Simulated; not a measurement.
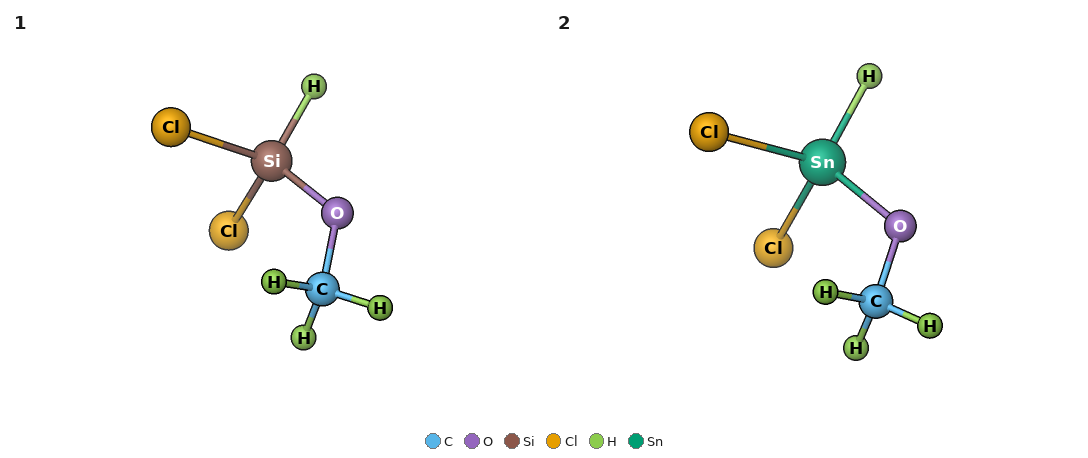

2 molecules with one skeleton, seen from the same side and at one scale. Each species is neutral and a spin singlet. Computed geometries: PBE0-D4/def2-TZVP optimisations, one conformation each. Properties computed with an electronic-structure code. Elements past Kr carry core potentials.

One atom differs, called X below: Si in panel 1, Sn in panel 2. Their formulas are CH4Cl2OSi (`CO[SiH](Cl)Cl`), CH4Cl2OSn (`C[O][SnH]([Cl])[Cl]`).

In which is the length of X–H larger (PBE0-D4/def2-TZVP)?

Answer. In panel 2 (X = Sn).

In which is the mean length of X–Cl larger (PBE0-D4/def2-TZVP)?

Answer. In panel 2 (X = Sn).

Give the values. With PBE0-D4/def2-TZVP: mean length of X–Cl (Å), length of X–H (Å), length of X–O (Å), mean angle O–X–Cl (°). With r2SCAN-D4/def2-TZVPP: dipole moment (D), HOMO energy (Kohn–Sham orbital) (eV), HOMO–LUMO gap (eV).

| quantity | 1 (Si) | 2 (Sn) | 2 − 1 |
| --- | --- | --- | --- |
| mean length of X–Cl (Å) | 2.044 | 2.312 | +0.268 |
| length of X–H (Å) | 1.467 | 1.688 | +0.221 |
| length of X–O (Å) | 1.613 | 1.935 | +0.322 |
| mean angle O–X–Cl (°) | 110.8 | 107.7 | −3.1 |
| dipole moment (D) | 1.41 | 1.25 | −0.16 |
| HOMO energy (Kohn–Sham orbital) (eV) | −7.70 | −7.15 | +0.55 |
| HOMO–LUMO gap (eV) | 7.76 | 4.68 | −3.08 |

Run times: 4 timed runs behind this (inputs of 9 atoms) needed 3 to 27 s of wall time each, on 4 threads of Arm Neoverse V1. For example: r2SCAN-D4/def2-TZVPP single point (2 runs), 4.7 to 6.5 s each; PBE0-D4/def2-TZVP relaxation, 27 s. This isn't a like-for-like benchmark. The hosts were shared, so the times are rough. The program was a development build.
